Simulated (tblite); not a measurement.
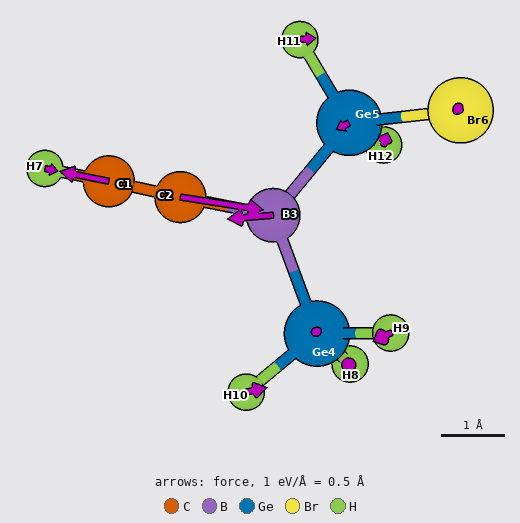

Starting geometry of C₂H₆BBrGe₂ with the computed forces as purple arrows. A ball-and-stick model, seen at a tilt.

These are results of GFN2-xTB geometry optimisation, gas phase in tblite 0.8.0, not measurements. 

What follows when this structure is relaxed?

Answer. It isn't relaxed: the largest force vector, on C2, is 2.78 eV/Å. The final displacements have little in common with the starting forces (cosine between the two patterns 0.13). Over 117 geometry steps the energy falls by 33.7 kJ/mol. Br6 moves most after the best rigid fit: 1.53 Å. By element the largest moves are Br 1.53 Å, H 1.06 Å, C 0.41 Å, Ge 0.24 Å, B 0.10 Å. Some distances before and after: Ge4–H9 1.564 → 1.496 Å, C2–B3 1.540 → 1.480 Å, Ge4–H10 1.550 → 1.494 Å, Ge4–H8 1.540 → 1.499 Å. Bond angles that change, for instance: B3–Ge5–H12 109.0° → 119.8°, B3–Ge5–H11 109.5° → 118.7°, Br6–Ge5–H11 110.1° → 102.3°. Groups turn about B3–Ge5 by about 50°. Cost: 0.84 s on 1 thread of Arm Neoverse V1 (shared host).
